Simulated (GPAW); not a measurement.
## How the functional moves the magnetism of zigzag Pt chain, bond 2.521 A

How far do the magnetic results of zigzag Pt chain, bond 2.521 A hang on the functional?

Calculated with GPAW 26.7.0; several functionals; plane waves with GPAW's PAW setups, scalar-relativistic.

## (1) Starting point

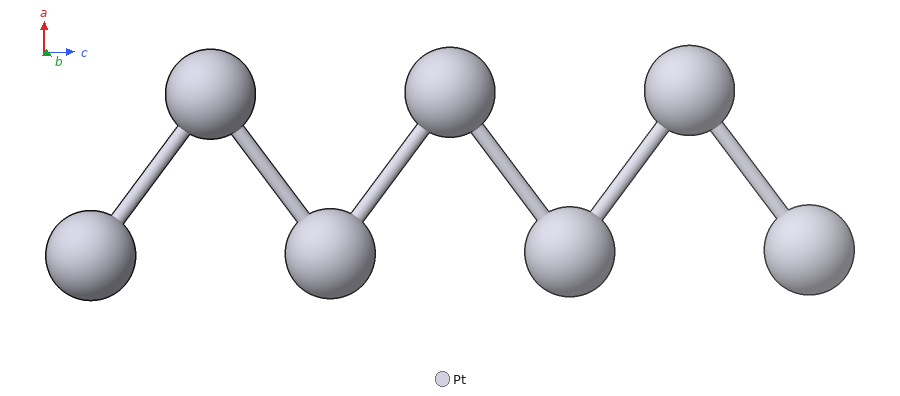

The cell as given, from the side, with the c axis across the page (platinum light grey). 1×1×3 cells are drawn. Some periodic images of atoms are drawn too.

The cell holds 2 atoms: 2 Pt. Its edges and angles: a = 12.000 Å, b = 12.000 Å, c = 3.025 Å, α = 90.0°, β = 90.0°, γ = 90.0°. model lattice. Vacuum lies along a and b. The structure's axis is c.

## (2) Set 1 (LDA), start ferro ++

Each set takes another functional on the same cell and mesh.

Input file order1.py:

```python
import json
import numpy as np
from ase import Atoms
from ase.parallel import paropen, parprint
from gpaw import GPAW

atoms = Atoms(['Pt', 'Pt'],
    cell=[[12.0, 0.0, 0.0],
         [0.0, 12.0, 0.0],
         [0.0, 0.0, 3.0252]],
    scaled_positions=[[0.41596667, 0.5, 0.0],
         [0.58403333, 0.5, 0.5]],
    pbc=True,
    magmoms=[0.6, 0.6])
atoms.calc = GPAW(mode={'name': 'pw', 'ecut': 600},
    xc='LDA',
    kpts={'size': (1, 1, 10), 'gamma': True},
    occupations={'name': 'fermi-dirac', 'width': 0.05},
    convergence={'density': 1e-05, 'energy': 1e-05},
    maxiter=200,
    symmetry={'tolerance': 1e-4},
    txt='order1.txt')
e = atoms.get_potential_energy(force_consistent=True)
res = {'free_energy': e, 'energy_sigma0': atoms.get_potential_energy(), 'fermi_energy': atoms.calc.get_fermi_level()}
res['moments'] = atoms.get_magnetic_moments().tolist()
res['total'] = atoms.get_magnetic_moment()
parprint('site moments (muB):', np.round(res['moments'], 3))
parprint(f"total moment: {res['total']:.3f} muB")
parprint(f'free energy: {e:.6f} eV')
atoms.calc.write('order1.gpw')
with paropen('results.json', 'w') as f:
    json.dump(res, f)
```

Run with:

```bash
OMP_NUM_THREADS=1 python3 order1.py > order1.log
```

What it wrote:

```text
site moments (muB): [0.335 0.335]
total moment: 0.724 muB
free energy: -9.581337 eV

--- order1.txt ---
Input parameters:
  mode=PW(ecut=600),
  convergence={'density': 1e-05, 'energy': 1e-05},
  kpts=MonkhorstPack(size=(1, 1, 10), gamma=True),
  maxiter=200,
  occupations=Occupations(name='fermi-dirac', width=0.05),
  symmetry=Symmetry(tolerance=0.0001),
  xc=XC(name='LDA')

Diagonalizing LCAO Hamiltonian
Converting LCAO to pw mode
        .----------------------------.
       /|                            |
      / |                            |
     /  |                            |
    /   .----------------------------.
   /   /             Pt             /
  /   /                            /
 *   /                            /
 |  /            Pt              /
 | /                            /
 |/                            /
 *----------------------------*

Atoms  # Å, Bohr magnetons
|   | symbol |        x |        y |        z |    initial magnetic moments |
|---|--------|----------|----------|----------|-----------------------------|
| 0 |     Pt | 4.991600 | 6.000000 | 0.000000 | ( 0.0000,  0.0000,  0.6000) |
| 1 |     Pt | 7.008400 | 6.000000 | 1.512600 | ( 0.0000,  0.0000,  0.6000) |

Unit cell  # Å
| periodic |         x |         y |        z |   lengths |    angles |
|----------|-----------|-----------|----------|-----------|-----------|
|      yes | 12.000000 |  0.000000 | 0.000000 | 12.000000 | 90.000000 |
|      yes |  0.000000 | 12.000000 | 0.000000 | 12.000000 | 90.000000 |
|      yes |  0.000000 |  0.000000 | 3.025200 |  3.025200 | 90.000000 |

Number of symmetries: 4

BZ-sampling:
  Number of BZ points: 10
  Number of IBZ points: 6

  Monkhorst-Pack size: [1, 1, 10]
  Monkhorst-Pack shift: [0.0, 0.0, 0.05]

Plane wave coefficients: 14572
Cutoff: 600.0 eV

Spin-components: 2 (collinear spins)
Bands:           24
Projectors:      12
Spin-degeneracy: 1
Datatype:        complex128

Parallelization:
  kpt:    1
  domain: 1
  band:   1

Density:
  Valence electrons: 32.0
  Components: 2
  Grid points: [70 70 18]
  Charge: 0.0  # |e|

Potential:
  Grid points: [70 70 18]

[... setups left out ...]
Reference energy: -1000193.497738  # eV

eigensolver:
  PPCG
  Converge bands: occupied
  niter=2

density mixing:
  MSR1-Mixer
  Pratt-step length: 0.05
  Maximum mixing coefficient: 0.75
  Old densities: 10
  SVD Regularization: 0.005
  Good broyden scale: 1.0
  Trust region scale: 1.0
  Backstep threshold: 4.0
  History deletion threshold: 6.0
  Fourier metric: weight=20.0, sigma=0.015

occupation numbers:
  Fermi-Dirac:
    width: 0.0500  # eV

poisson solver:
  ecut: 4800.0  # eV

xc functional:
  name: None

convergence criteria:
- Maximum integral of absolute [dens]ity change: 1e-05 electrons / valence electron
- Maximum [total energy] change in last 3 cyles: 1e-05 eV / valence electron
- Maximum integral of absolute [eigenst]ate change: 4e-08 eV^2 / valence electron
maximum number of iterations: 200

SCF iterations
|iter     |      energy | eigst |  dens |  magmom |
|---------|-------------|-------|-------|---------|
|iter:   1|       0s |  -12.100587 | +0.37 |       |  +1.1974|
|iter:   2|       5s |  -11.405194 | -0.89 | -0.83 |  +1.1648|
|iter:   3|      10s |   -9.555395 | -0.58 | -0.89 |  +0.7663|
|iter:   4|      16s |   -9.550199 | -1.73 | -1.64 |  +0.6830|
|iter:   5|      22s |   -9.551298 | -2.39 | -1.88 |  +0.6132|
|iter:   6|      27s |   -9.553003 | -2.85 | -2.33 |  +0.6123|
|iter:   7|      33s |   -9.553556 | -3.33 | -2.59 |  +0.6324|
|iter:   8|      38s |   -9.554671 | -3.79 | -2.82 |  +0.6804|
|iter:   9|      44s |   -9.554944 | -4.29 | -3.07 |  +0.7043|
|iter:  10|      49s |   -9.555087 | -4.77 | -3.35 |  +0.7180|
|iter:  11|      54s |   -9.555149c| -5.19 | -3.91 |  +0.7230|
|iter:  12|      60s |   -9.555158c| -5.65 | -4.45 |  +0.7238|
|iter:  13|      65s |   -9.555159c| -6.07 | -4.90 |  +0.7238|
|iter:  14|      72s |   -9.555164c| -6.53 | -4.76 |  +0.7242|
|iter:  15|      78s |   -9.555163c| -6.94 | -5.43c|  +0.7241|
|iter:  16|      84s |   -9.555163c| -7.36 | -5.93c|  +0.7241|
|iter:  17|      88s |   -9.555163c| -7.61c| -6.45c|  +0.7241|

Converged in 17 steps
Energy contributions relative to reference atoms: (reference = -1000193.497738)

Energy contributions:
  Kinetic:         -28.050853
  Coulomb:          23.712294
  Zero:             -1.330050
  External:          0.000000
  Xc:               -3.860379
  Entropy:          -0.052348
  Spinorbit:         0.000000
  ----------------------------
  Free energy:      -9.581337
  Extrapolated:     -9.555163

dipole moment: (0.000004, 0.000004, -10.238418)  # |e|*Ang

Total magnetic moment: (0.000000, 0.000000, 0.724110)

Local magnetic moments
|        x |        y |        z |
|----------|----------|----------|
| 0.000000 | 0.000000 | 0.334937 |  # Pt   0
| 0.000000 | 0.000000 | 0.334937 |  # Pt   1

Fermi level: -4.496
Eigenvalues  # (at kpt = [0.000, 0.000, 0.000])
| band index |      eig [eV] | occ [0-1] |      eig [eV] | occ [0-1] |
|------------|---------------|-----------|---------------|-----------|
|          0 |       -56.515 |     1.000 |       -56.309 |     1.000 |
|        ... |               |           |               |           |
|          8 |        -7.652 |     1.000 |        -7.468 |     1.000 |
|          9 |        -6.979 |     1.000 |        -6.778 |     1.000 |
|         10 |        -6.011 |     1.000 |        -5.872 |     1.000 |
|         11 |        -5.775 |     1.000 |        -5.601 |     1.000 |
|         12 |        -5.485 |     1.000 |        -5.264 |     1.000 |
|         13 |        -5.082 |     1.000 |        -4.848 |     0.999 |
|         14 |        -4.936 |     1.000 |        -4.782 |     0.997 |
|         15 |        -4.574 |     0.828 |        -4.342 |     0.044 |
|         16 |        -4.416 |     0.169 |        -4.273 |     0.012 |
|         17 |        -3.931 |     0.000 |        -3.712 |     0.000 |
|         18 |        -1.661 |     0.000 |        -1.620 |     0.000 |
|         19 |        -0.989 |     0.000 |        -0.911 |     0.000 |
|         20 |         1.133 |     0.000 |         1.150 |     0.000 |
|         21 |         1.138 |     0.000 |         1.174 |     0.000 |
|         22 |         1.790 |     0.000 |         1.802 |     0.000 |
|         23 |         1.945 |     0.000 |         1.964 |     0.000 |

No gap
No difference between direct/indirect transitions
```

The job ended after 98 s (1 MPI rank of Intel Xeon Platinum 8488C (Sapphire Rapids), shared host; peak memory 0.42 GiB).

Spin moment in the augmentation sphere by atom:

| atom | spin moment in the augmentation sphere (μB) |
| --- | --- |
| Pt1 | 0.335 |
| Pt2 | 0.335 |

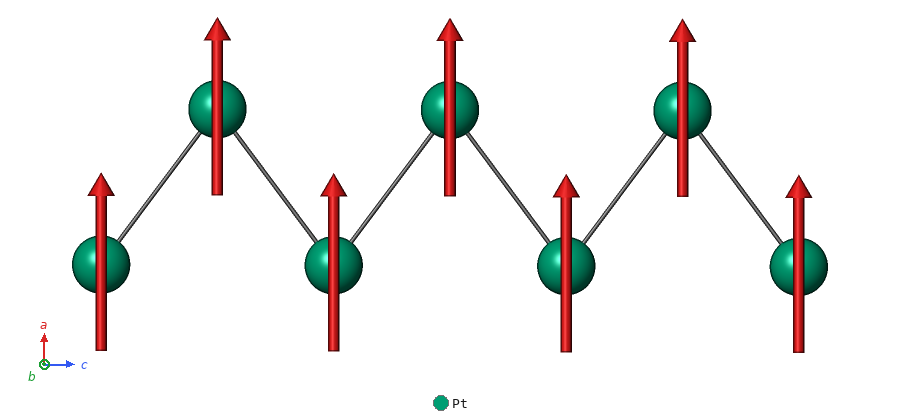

Spin moment in the augmentation sphere as arrows, the longest 0.335 μB. Up and down stand for the sign. Arrows give size and sign along the axis of quantisation, drawn up and down the page. 1×1×3 cells are drawn. Some periodic images of atoms are drawn too.

Read from the output:

```yaml
magnetization: 0.7241 μB
final_state: ferromagnetic
```

After 17 cycles the largest moment stands at 0.335 μB.

## (3) Set 1 (LDA), start antiferro +-

The second start gives the energy difference between the two end states, the quantity that is followed from set to set.

order2.py is the script of step 2 with these lines changed:

```diff
@@ -13,3 +13,3 @@
     pbc=True,
-    magmoms=[0.6, 0.6])
+    magmoms=[0.6, -0.6])
 atoms.calc = GPAW(mode={'name': 'pw', 'ecut': 600},
@@ -21,3 +21,3 @@
     symmetry={'tolerance': 1e-4},
-    txt='order1.txt')
+    txt='order2.txt')
 e = atoms.get_potential_energy(force_consistent=True)
@@ -29,3 +29,3 @@
 parprint(f'free energy: {e:.6f} eV')
-atoms.calc.write('order1.gpw')
+atoms.calc.write('order2.gpw')
 with paropen('results.json', 'w') as f:
```

Run with:

```bash
OMP_NUM_THREADS=1 python3 order2.py > order2.log
```

What it wrote:

```text
site moments (muB): [ 0. -0.]
total moment: -0.000 muB
free energy: -9.575928 eV

--- order2.txt ---
Input parameters:
  mode=PW(ecut=600),
  convergence={'density': 1e-05, 'energy': 1e-05},
  kpts=MonkhorstPack(size=(1, 1, 10), gamma=True),
  maxiter=200,
  occupations=Occupations(name='fermi-dirac', width=0.05),
  symmetry=Symmetry(tolerance=0.0001),
  xc=XC(name='LDA')

Diagonalizing LCAO Hamiltonian
Converting LCAO to pw mode
        .----------------------------.
       /|                            |
      / |                            |
     /  |                            |
    /   .----------------------------.
   /   /             Pt             /
  /   /                            /
 *   /                            /
 |  /            Pt              /
 | /                            /
 |/                            /
 *----------------------------*

Atoms  # Å, Bohr magnetons
|   | symbol |        x |        y |        z |    initial magnetic moments |
|---|--------|----------|----------|----------|-----------------------------|
| 0 |     Pt | 4.991600 | 6.000000 | 0.000000 | ( 0.0000,  0.0000,  0.6000) |
| 1 |     Pt | 7.008400 | 6.000000 | 1.512600 | ( 0.0000,  0.0000, -0.6000) |

Number of symmetries: 4

BZ-sampling:
  Number of BZ points: 10
  Number of IBZ points: 6

  Monkhorst-Pack size: [1, 1, 10]
  Monkhorst-Pack shift: [0.0, 0.0, 0.05]

Plane wave coefficients: 14572
Cutoff: 600.0 eV

Spin-components: 2 (collinear spins)
Bands:           24
Projectors:      12
Spin-degeneracy: 1
Datatype:        complex128

Parallelization:
  kpt:    1
  domain: 1
  band:   1

Density:
[...]
|iter:  13|      72s |   -9.542415c| -6.11 | -5.14c|  -0.0000|
|iter:  14|      79s |   -9.542415c| -6.50 | -5.57c|  -0.0000|
|iter:  15|      85s |   -9.542415c| -7.01 | -6.08c|  -0.0000|
|iter:  16|      90s |   -9.542415c| -7.41c| -6.45c|  -0.0000|

Converged in 16 steps
Energy contributions relative to reference atoms: (reference = -1000193.497738)

Energy contributions:
  Kinetic:         -28.152746
  Coulomb:          23.851944
  Zero:             -1.331325
  External:          0.000000
  Xc:               -3.876775
  Entropy:          -0.067027
  Spinorbit:         0.000000
  ----------------------------
  Free energy:      -9.575928
  Extrapolated:     -9.542415

dipole moment: (0.000004, 0.000004, -10.235820)  # |e|*Ang

Total magnetic moment: (0.000000, 0.000000, -0.000000)

Local magnetic moments
|        x |        y |         z |
|----------|----------|-----------|
| 0.000000 | 0.000000 |  0.000000 |  # Pt   0
| 0.000000 | 0.000000 | -0.000000 |  # Pt   1

Fermi level: -4.513
Eigenvalues  # (at kpt = [0.000, 0.000, 0.000])
| band index |      eig [eV] | occ [0-1] |      eig [eV] | occ [0-1] |
|------------|---------------|-----------|---------------|-----------|
|          0 |       -56.386 |     1.000 |       -56.386 |     1.000 |
|        ... |               |           |               |           |
|          7 |        -8.958 |     1.000 |        -8.958 |     1.000 |
|          8 |        -7.552 |     1.000 |        -7.552 |     1.000 |
|          9 |        -6.847 |     1.000 |        -6.847 |     1.000 |
|         10 |        -5.916 |     1.000 |        -5.916 |     1.000 |
[...]
|         20 |         1.146 |     0.000 |         1.146 |     0.000 |
|         21 |         1.162 |     0.000 |         1.162 |     0.000 |
|         22 |         1.798 |     0.000 |         1.798 |     0.000 |
|         23 |         1.956 |     0.000 |         1.956 |     0.000 |

No gap
No difference between direct/indirect transitions
```

Run time: 1.7 min. Hardware: 1 MPI rank; peak memory 0.42 GiB.

The spin moment in the augmentation sphere vanishes on all atoms.

Numbers from this step:

```
final state : non-magnetic
```

This start lies +2.7 meV a seeded atom from the first; its moments have collapsed.

## (4) Set 2 (PBE), start ferro ++

order1.py is the script of step 2 with these lines changed:

```diff
@@ -15,3 +15,3 @@
 atoms.calc = GPAW(mode={'name': 'pw', 'ecut': 600},
-    xc='LDA',
+    xc='PBE',
     kpts={'size': (1, 1, 10), 'gamma': True},
```

Run with:

```bash
OMP_NUM_THREADS=1 python3 order1.py > order1.log
```

What it wrote:

```text
site moments (muB): [0.374 0.374]
total moment: 0.800 muB
free energy: -8.218201 eV

--- order1.txt ---
Input parameters:
  mode=PW(ecut=600),
  convergence={'density': 1e-05, 'energy': 1e-05},
  kpts=MonkhorstPack(size=(1, 1, 10), gamma=True),
  maxiter=200,
  occupations=Occupations(name='fermi-dirac', width=0.05),
  symmetry=Symmetry(tolerance=0.0001),
  xc=XC(name='PBE')

Diagonalizing LCAO Hamiltonian
[...]
|         10 |        -5.701 |     1.000 |        -5.547 |     1.000 |
|         11 |        -5.466 |     1.000 |        -5.247 |     1.000 |
[...]
|         20 |         1.129 |     0.000 |         1.150 |     0.000 |
|         21 |         1.269 |     0.000 |         1.320 |     0.000 |
|         22 |         1.753 |     0.000 |         1.809 |     0.000 |
|         23 |         1.893 |     0.000 |         1.937 |     0.000 |

No gap
No difference between direct/indirect transitions


[key lines of the parts left out:]
Free energy:      -8.218201
Converged in 17 steps
dipole moment: (0.000004, 0.000004, -10.199313)  # |e|*Ang
Fermi level: -4.148
```

Wall time 99 s (1 MPI rank); peak memory 0.45 GiB.

Numbers from this step:

| Item | Value |
| --- | --- |
| magnetization | 0.8003 μB |
| final state | ferromagnetic |
| largest moment | 0.3740 μB |

The largest moment moves by +0.04 μB from set 1, at 1.0 times its CPU time.

## (5) Set 2 (PBE), start antiferro +-

order2.py is the script of step 3 with these lines changed:

```diff
@@ -15,3 +15,3 @@
 atoms.calc = GPAW(mode={'name': 'pw', 'ecut': 600},
-    xc='LDA',
+    xc='PBE',
     kpts={'size': (1, 1, 10), 'gamma': True},
```

Run with:

```bash
OMP_NUM_THREADS=1 python3 order2.py > order2.log
```

What it wrote:

```text
site moments (muB): [ 0. -0.]
total moment: 0.000 muB
free energy: -8.205919 eV

--- order2.txt ---
Input parameters:
  mode=PW(ecut=600),
  convergence={'density': 1e-05, 'energy': 1e-05},
  kpts=MonkhorstPack(size=(1, 1, 10), gamma=True),
  maxiter=200,
  occupations=Occupations(name='fermi-dirac', width=0.05),
  symmetry=Symmetry(tolerance=0.0001),
  xc=XC(name='PBE')

Diagonalizing LCAO Hamiltonian
[...]
|          9 |        -6.509 |     1.000 |        -6.509 |     1.000 |
|         10 |        -5.581 |     1.000 |        -5.581 |     1.000 |
[...]
|         20 |         1.143 |     0.000 |         1.143 |     0.000 |
|         21 |         1.305 |     0.000 |         1.305 |     0.000 |
|         22 |         1.782 |     0.000 |         1.782 |     0.000 |
|         23 |         1.917 |     0.000 |         1.917 |     0.000 |

No gap
No difference between direct/indirect transitions


[key lines of the parts left out:]
Free energy:      -8.205919
Converged in 16 steps
dipole moment: (0.000005, 0.000004, -10.195258)  # |e|*Ang
Fermi level: -4.180
```

The job ended after 89 s (1 MPI rank; peak memory 0.46 GiB).

Numbers from this step:

* final state: non-magnetic

This start lies +6.1 meV a seeded atom from the first, a change of +3.4 meV since set 1; its moments have collapsed.

## (6) Set 3 (revPBE), start ferro ++

order1.py is the script of step 4 with these lines changed:

```diff
@@ -15,3 +15,3 @@
 atoms.calc = GPAW(mode={'name': 'pw', 'ecut': 600},
-    xc='PBE',
+    xc='revPBE',
     kpts={'size': (1, 1, 10), 'gamma': True},
```

Run with:

```bash
OMP_NUM_THREADS=1 python3 order1.py > order1.log
```

What it wrote:

```text
site moments (muB): [0.372 0.372]
total moment: 0.788 muB
free energy: -7.675491 eV

--- order1.txt ---
Input parameters:
  mode=PW(ecut=600),
  convergence={'density': 1e-05, 'energy': 1e-05},
  kpts=MonkhorstPack(size=(1, 1, 10), gamma=True),
  maxiter=200,
  occupations=Occupations(name='fermi-dirac', width=0.05),
  symmetry=Symmetry(tolerance=0.0001),
  xc=XC(name='revPBE')

Diagonalizing LCAO Hamiltonian
[...]
|         10 |        -5.580 |     1.000 |        -5.426 |     1.000 |
|         11 |        -5.345 |     1.000 |        -5.125 |     1.000 |
[...]
|         20 |         1.072 |     0.000 |         1.093 |     0.000 |
|         21 |         1.314 |     0.000 |         1.353 |     0.000 |
|         22 |         1.677 |     0.000 |         1.738 |     0.000 |
|         23 |         1.809 |     0.000 |         1.844 |     0.000 |

No gap
No difference between direct/indirect transitions


[key lines of the parts left out:]
Free energy:      -7.675491
Converged in 17 steps
dipole moment: (0.000005, 0.000004, -10.184900)  # |e|*Ang
Fermi level: -4.029
```

It took 88 s on 1 MPI rank; peak memory 0.46 GiB.

Read from the output:

* magnetization: 0.7884 μB
* final state: ferromagnetic
* largest moment: 0.3715 μB

The largest moment is that of set 2, at 0.89 times its CPU time.

## (7) Set 3 (revPBE), start antiferro +-

order2.py is the script of step 5 with these lines changed:

```diff
@@ -15,3 +15,3 @@
 atoms.calc = GPAW(mode={'name': 'pw', 'ecut': 600},
-    xc='PBE',
+    xc='revPBE',
     kpts={'size': (1, 1, 10), 'gamma': True},
```

Run with:

```bash
OMP_NUM_THREADS=1 python3 order2.py > order2.log
```

What it wrote:

```text
site moments (muB): [ 0. -0.]
total moment: 0.000 muB
free energy: -7.663020 eV

--- order2.txt ---
Input parameters:
  mode=PW(ecut=600),
  convergence={'density': 1e-05, 'energy': 1e-05},
  kpts=MonkhorstPack(size=(1, 1, 10), gamma=True),
  maxiter=200,
  occupations=Occupations(name='fermi-dirac', width=0.05),
  symmetry=Symmetry(tolerance=0.0001),
  xc=XC(name='revPBE')

Diagonalizing LCAO Hamiltonian
[...]
|          9 |        -6.394 |     1.000 |        -6.394 |     1.000 |
|         10 |        -5.463 |     1.000 |        -5.463 |     1.000 |
[...]
|         20 |         1.086 |     0.000 |         1.086 |     0.000 |
|         21 |         1.341 |     0.000 |         1.341 |     0.000 |
|         22 |         1.709 |     0.000 |         1.709 |     0.000 |
|         23 |         1.827 |     0.000 |         1.827 |     0.000 |

No gap
No difference between direct/indirect transitions


[key lines of the parts left out:]
Free energy:      -7.663020
Converged in 16 steps
dipole moment: (0.000005, 0.000004, -10.181516)  # |e|*Ang
Fermi level: -4.067
```

Run time: 85 s. Hardware: 1 MPI rank; peak memory 0.45 GiB.

This step gave:

```
final state : non-magnetic
```

This start lies +6.2 meV a seeded atom from the first, a change of +0.1 meV since set 2; its moments have collapsed.

(Part 1 of 2 ends here.)

[Logs and program files are shortened in this print: banners, set-up blocks, solver, clock and traceback lines can be left out without a mark of their own.]

[Logs are printed without paths, hosts, clocks, repeated set-up lines and the standing remarks that a program may print on its own settings, such as how far it seeks lower states.]

[Hosts, paths, dates, database ids (printed as entryN), source tags and the programs' standing remarks are cut or masked in the printed files.]

[Where a cell is said to come from a database of computed structures, the database is the Materials Project.]
